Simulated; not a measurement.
CH₈BNOSSi₂: nudged elastic band (part 1 of 2)

The run: nudged elastic band of CH₈BNOSSi₂. Method and program: UKS r2SCAN/STO-3G.

The run did not end well. One setting was made poor on purpose. It belongs to a series of runs on one base structure; here: band between the two ends.

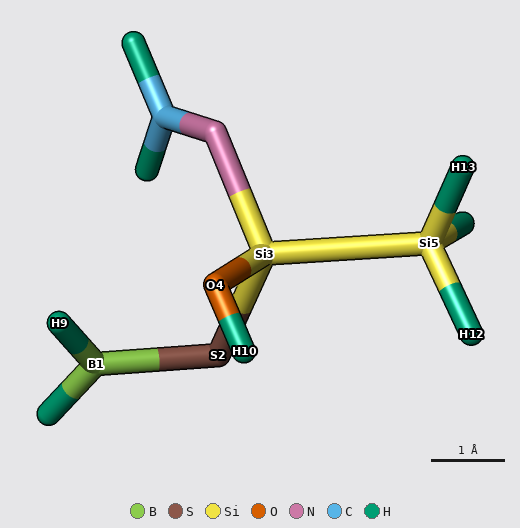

**Figure 1.** The starting structure (stick view, seen at a tilt; atoms are numbered from 1 in the order of the input).

### Input
```yaml
crystal:
  periodic: [false, false, false]
  atoms:
    - { symbol: B, position_ang: [-2.324378, 1.022367, -0.793969] }
    - { symbol: S, position_ang: [-1.490379, -0.491828, -0.941079] }
    - { symbol: Si, position_ang: [0.137101, -0.220078, 0.504402] }
    - { symbol: O, position_ang: [-0.459782, 0.445328, 1.966031] }
    - { symbol: Si, position_ang: [1.258188, -2.190385, 0.711443] }
    - { symbol: "N", position_ang: [1.327995, 1.069326, 0.017741] }
    - { symbol: C, position_ang: [1.161015, 1.620041, -1.149766] }
    - { symbol: H, position_ang: [-3.26456, 1.199464, -1.466349] }
    - { symbol: H, position_ang: [-1.985993, 1.855236, -0.044595] }
    - { symbol: H, position_ang: [-1.102942, -0.265742, 2.318995] }
    - { symbol: H, position_ang: [1.627164, -2.698586, -0.591133] }
    - { symbol: H, position_ang: [0.416303, -3.173254, 1.358119] }
    - { symbol: H, position_ang: [2.454562, -2.020834, 1.504496] }
    - { symbol: H, position_ang: [1.872236, 2.403122, -1.481468] }
    - { symbol: H, position_ang: [0.351669, 1.395023, -1.88357] }
magnetization:
  spin_polarized: true
basis:
  gaussian: { orbitals: STO-3G }
hamiltonian:
  xc: r2scan
neb:
  order_check: false
  images: 3
  f_tol: 0.05
  max_iterations: 26
  climbing: true
  final_atoms:
    - { symbol: B, position_ang: [-1.67319876, 0.41215732, -0.14652976] }
    - { symbol: S, position_ang: [-1.89153903, -0.14190809, -1.78213411] }
    - { symbol: Si, position_ang: [0.0016255, 0.06393072, 0.81155515] }
    - { symbol: O, position_ang: [-0.12705835, 0.24387884, 2.51695552] }
    - { symbol: Si, position_ang: [0.96178727, -1.96156834, 0.48194306] }
    - { symbol: "N", position_ang: [1.21101187, 1.3682342, 0.26471035] }
    - { symbol: C, position_ang: [1.35361382, 1.50320813, -1.02170716] }
    - { symbol: H, position_ang: [-3.13046929, 0.38232168, -2.02035623] }
    - { symbol: H, position_ang: [-2.52127232, 1.03513175, 0.36272424] }
    - { symbol: H, position_ang: [-0.62933596, 1.12633523, 2.62224894] }
    - { symbol: H, position_ang: [1.26095194, -2.1403697, -0.92209888] }
    - { symbol: H, position_ang: [0.07234761, -3.03221717, 0.87576999] }
    - { symbol: H, position_ang: [2.19481571, -2.10430731, 1.22294555] }
    - { symbol: H, position_ang: [2.07196965, 2.25369591, -1.41093576] }
    - { symbol: H, position_ang: [0.82294932, 0.94067685, -1.82579293] }
  initial_path:
    images:
      - { positions_ang: [[-2.324378, 1.022367, -0.793969], [-1.490379, -0.491828, -0.941079], [0.137101, -0.220078, 0.504402], [-0.459782, 0.445328, 1.966031], [1.258188, -2.190385, 0.711443], [1.327995, 1.069326, 0.017741], [1.161015, 1.620041, -1.149766], [-3.26456, 1.199464, -1.466349], [-1.985993, 1.855236, -0.044595], [-1.102942, -0.265742, 2.318995], [1.627164, -2.698586, -0.591133], [0.416303, -3.173254, 1.358119], [2.454562, -2.020834, 1.504496], [1.872236, 2.403122, -1.481468], [0.351669, 1.395023, -1.88357]] }
      - { positions_ang: [[-2.33611722, 1.22186913, -0.55819685], [-1.63478568, -0.38365085, -0.81071653], [0.03978387, -0.11632698, 0.517856], [-0.43787227, 0.39453297, 2.05910475], [1.21025759, -2.05385499, 0.60852642], [1.15046657, 1.20014808, -0.03691908], [1.30869902, 1.463955, -1.21857882], [-2.7786134, 0.99036818, -1.6597042], [-2.53711119, 1.77153882, 0.29777985], [-1.09355479, -0.33672879, 2.38000119], [1.58974621, -2.45774885, -0.71369065], [0.38670544, -3.08722547, 1.21403736], [2.38358608, -1.86699058, 1.42542668], [1.94013675, 2.27741482, -1.55093421], [0.78687202, 0.93189951, -1.92469391]] }
      - { positions_ang: [[-2.34785643, 1.42137125, -0.3224247], [-1.77919236, -0.27547369, -0.68035405], [-0.05753327, -0.01257596, 0.53131], [-0.41596254, 0.34373794, 2.1521785], [1.16232717, -1.91732498, 0.50560985], [0.97293814, 1.33097017, -0.09157916], [1.45638305, 1.30786901, -1.28739163], [-2.29266679, 0.78127236, -1.85305941], [-3.08822937, 1.68784164, 0.6401547], [-1.08416757, -0.40771559, 2.44100738], [1.55232841, -2.21691171, -0.8362483], [0.35710788, -3.00119694, 1.06995573], [2.31261015, -1.71314717, 1.34635736], [2.0080375, 2.15170764, -1.62040043], [1.22207503, 0.46877601, -1.96581783]] }
      - { positions_ang: [[-2.01052759, 0.91676428, -0.23447723], [-1.83536569, -0.20869089, -1.23124408], [-0.02795388, 0.02567738, 0.67143258], [-0.27151044, 0.29380839, 2.33456701], [1.06205722, -1.93944666, 0.49377646], [1.09197501, 1.34960218, 0.08656559], [1.40499844, 1.40553857, -1.1545494], [-2.71156804, 0.58179702, -1.93670782], [-2.80475085, 1.3614867, 0.50143947], [-0.85675176, 0.35930982, 2.53162816], [1.40664018, -2.17864071, -0.87917359], [0.21472774, -3.01670705, 0.97286286], [2.25371293, -1.90872724, 1.28465146], [2.04000358, 2.20270177, -1.51566809], [1.02251217, 0.70472643, -1.89580538]] }
      - { positions_ang: [[-1.67319876, 0.41215732, -0.14652976], [-1.89153903, -0.14190809, -1.78213411], [0.0016255, 0.06393072, 0.81155515], [-0.12705835, 0.24387884, 2.51695552], [0.96178727, -1.96156834, 0.48194306], [1.21101187, 1.3682342, 0.26471035], [1.35361382, 1.50320813, -1.02170716], [-3.13046929, 0.38232168, -2.02035623], [-2.52127232, 1.03513175, 0.36272424], [-0.62933596, 1.12633523, 2.62224894], [1.26095194, -2.1403697, -0.92209888], [0.07234761, -3.03221717, 0.87576999], [2.19481571, -2.10430731, 1.22294555], [2.07196965, 2.25369591, -1.41093576], [0.82294932, 0.94067685, -1.82579293]] }
```

Run as:
```bash
dft run input.yaml --threads 2 --pin off --max-ram 3072MiB --backend cpu --events-out ev --progress --plain --runs-dir out
```

### The program's output
```
Engine: dft, aarch64-unknown-linux-gnu
Functional definition: r2SCAN
  parameter k0 = 0.174
  parameter k1 = 0.065
  parameter a1 = 4.9479
  exchange = r2scan_x(k0 = k0, k1 = k1, a1 = a1)
  correlation = r2scan_c
760 factors; integrals over basis functions are off by at most 1.3e-5 eV
mean field evaluation 1: about -31592.2409 eV, gradient 2.6e1 eV
mean field evaluation 2: about -31574.1314 eV, gradient 6.3e1 eV
mean field evaluation 4: about -31596.7706 eV, gradient 3.6e0 eV
mean field evaluation 8: about -31596.7263 eV, gradient 2.7e-1 eV
mean field evaluation 16: about -31596.7268 eV, gradient 2.6e-5 eV
mean field -31596.72680790 eV, -1161.1582931596 hartree, gradient 2.6e-5 eV, S^2 0.000000; 0 other end points of the search recorded, 0 dependent functions left out
the calculation of the forces begins
reference -31596.72681694 eV, -1161.1582934920 hartree; 39, 39 occupied and 16, 16 virtual orbitals, 760 factors
766 factors; integrals over basis functions are off by at most 5.0e-5 eV
mean field evaluation 32: about -31595.9998 eV, gradient 8.9e-5 eV
mean field -31595.99984165 eV, -1161.1315776428 hartree, gradient 8.9e-5 eV, S^2 0.000000; 0 other end points of the search recorded, 0 dependent functions left out
[... from here on the field's lines of each further geometry are left out, up to the last ...]
NEB iter   1: max|band force component| = 7.754e1 eV/Å  barrier→ = 16.2891 eV  barrier← = 15.5621 eV  Δτ_max = 0.2000 Å  (255 SCF iters)
NEB iter   2: max|band force component| = 1.757e1 eV/Å  barrier→ = 6.1496 eV  barrier← = 5.4227 eV  Δτ_max = 0.2000 Å  (128 SCF iters)
NEB iter   3: max|band force component| = 9.508e0 eV/Å  barrier→ = 4.7703 eV  barrier← = 4.0433 eV  Δτ_max = 0.2000 Å  (119 SCF iters)
NEB iter   4: max|band force component| = 4.897e0 eV/Å  barrier→ = 3.5447 eV  barrier← = 2.8177 eV  Δτ_max = 0.2000 Å  (104 SCF iters)
NEB iter   5: max|band force component| = 3.075e0 eV/Å  barrier→ = 2.1914 eV  barrier← = 1.4645 eV  Δτ_max = 0.2000 Å  (104 SCF iters)
NEB iter   6: max|band force component| = 2.517e0 eV/Å  barrier→ = 1.3772 eV  barrier← = 0.6503 eV  Δτ_max = 0.1961 Å  (109 SCF iters)
NEB iter   7: max|band force component| = 1.935e0 eV/Å  barrier→ = 1.0240 eV  barrier← = 0.2970 eV  Δτ_max = 0.1993 Å  (98 SCF iters)
NEB iter   8: max|band force component| = 8.963e-1 eV/Å  barrier→ = 0.9347 eV  barrier← = 0.2077 eV  Δτ_max = 0.1991 Å  (104 SCF iters)
NEB iter   9: max|band force component| = 5.318e-1 eV/Å  barrier→ = 0.8690 eV  barrier← = 0.1420 eV  Δτ_max = 0.1992 Å  (98 SCF iters)
NEB iter  10: max|band force component| = 5.705e-1 eV/Å  barrier→ = 0.7938 eV  barrier← = 0.0668 eV  Δτ_max = 0.0996 Å  (109 SCF iters)
NEB iter  11: max|band force component| = 4.080e-1 eV/Å  barrier→ = 0.7684 eV  barrier← = 0.0414 eV  CI = image 3  Δτ_max = 0.1903 Å  (97 SCF iters)
NEB iter  12: max|band force component| = 1.866e0 eV/Å  barrier→ = 1.0429 eV  barrier← = 0.3160 eV  CI = image 3  Δτ_max = 0.0951 Å  (100 SCF iters)
NEB iter  13: max|band force component| = 2.145e0 eV/Å  barrier→ = 1.2459 eV  barrier← = 0.5189 eV  CI = image 3  Δτ_max = 0.1899 Å  (98 SCF iters)
NEB iter  14: max|band force component| = 2.201e0 eV/Å  barrier→ = 1.6045 eV  barrier← = 0.8775 eV  CI = image 3  Δτ_max = 0.2000 Å  (98 SCF iters)
NEB iter  15: max|band force component| = 2.535e0 eV/Å  barrier→ = 1.9727 eV  barrier← = 1.2457 eV  CI = image 3  Δτ_max = 0.1995 Å  (98 SCF iters)
NEB iter  16: max|band force component| = 2.433e0 eV/Å  barrier→ = 2.4341 eV  barrier← = 1.7072 eV  CI = image 3  Δτ_max = 0.1971 Å  (99 SCF iters)
NEB iter  17: max|band force component| = 2.611e0 eV/Å  barrier→ = 3.0918 eV  barrier← = 2.3649 eV  CI = image 3  Δτ_max = 0.1996 Å  (103 SCF iters)
NEB iter  18: max|band force component| = 3.062e0 eV/Å  barrier→ = 3.7510 eV  barrier← = 3.0240 eV  CI = image 3  Δτ_max = 0.1986 Å  (102 SCF iters)
NEB iter  19: max|band force component| = 3.307e0 eV/Å  barrier→ = 4.2996 eV  barrier← = 3.5727 eV  CI = image 3  Δτ_max = 0.1988 Å  (102 SCF iters)
NEB iter  20: max|band force component| = 3.401e0 eV/Å  barrier→ = 4.6224 eV  barrier← = 3.8954 eV  CI = image 3  Δτ_max = 0.1991 Å  (100 SCF iters)
NEB iter  21: max|band force component| = 3.535e0 eV/Å  barrier→ = 4.8315 eV  barrier← = 4.1045 eV  CI = image 3  Δτ_max = 0.1988 Å  (101 SCF iters)
NEB iter  22: max|band force component| = 3.297e0 eV/Å  barrier→ = 4.9432 eV  barrier← = 4.2162 eV  CI = image 3  Δτ_max = 0.1992 Å  (101 SCF iters)
NEB iter  23: max|band force component| = 3.169e0 eV/Å  barrier→ = 4.9975 eV  barrier← = 4.2705 eV  CI = image 3  Δτ_max = 0.1993 Å  (101 SCF iters)
NEB iter  24: max|band force component| = 3.182e0 eV/Å  barrier→ = 5.0423 eV  barrier← = 4.3153 eV  CI = image 3  Δτ_max = 0.1996 Å  (100 SCF iters)
NEB iter  25: max|band force component| = 3.612e0 eV/Å  barrier→ = 5.2178 eV  barrier← = 4.4908 eV  CI = image 3  Δτ_max = 0.1992 Å  (106 SCF iters)
the calculation of the forces begins
reference -31596.64760684 eV, -1161.1553825745 hartree; 39, 39 occupied and 16, 16 virtual orbitals, 766 factors
these checks for a lower state are left out or cut short: starts, cluster_reference, orbital_swaps, neighbouring_geometries, increment
771 factors; integrals over basis functions are off by at most 3.3e-5 eV
mean field -31591.35757957 eV, -1160.9609776579 hartree, gradient 8.9e-6 eV, S^2 0.000000; 0 other end points of the search recorded, 0 dependent functions left out
the calculation of the forces begins
reference -31591.35758877 eV, -1160.9609779961 hartree; 39, 39 occupied and 16, 16 virtual orbitals, 771 factors
NEB iter  26: max|band force component| = 3.669e0 eV/Å  barrier→ = 5.3692 eV  barrier← = 4.6423 eV  CI = image 3  Δτ_max = 0.2000 Å  (106 SCF iters)
```

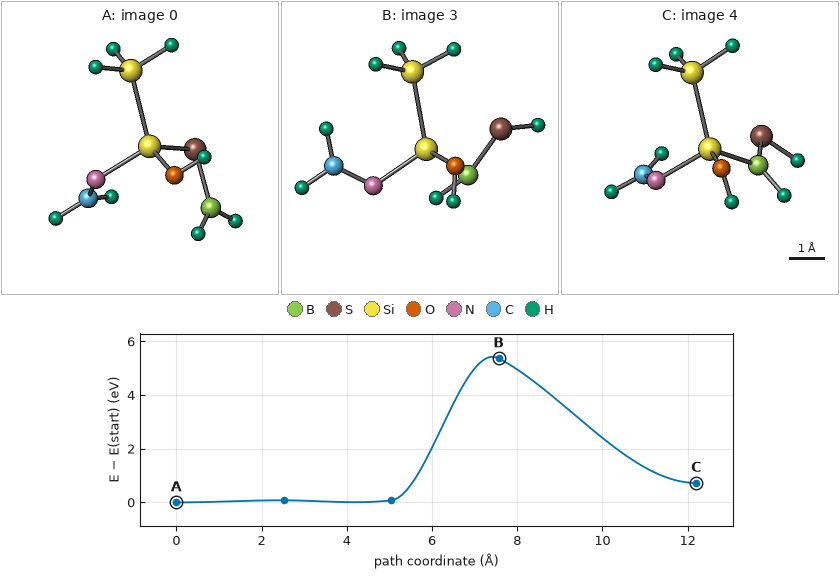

**Figure 2.** Images of the last band (counted from 0; ball-and-stick, seen at a tilt) above the energy along the path; the line is a cubic interpolation that uses the forces. The highest image is number 3, 5.369 eV above the start and 4.642 eV above the end (the climbing image); the end lies 0.727 eV above the start. The path is 12.20 Å long. The band had not converged after 26 iterations.

The r2SCAN/STO-3G path search behind this (15 atoms in its input) lasted 9.9 min of wall time on 2 threads of Arm Neoverse V1, with a peak memory of 0.24 GiB. The host was shared, and the program was a development build.
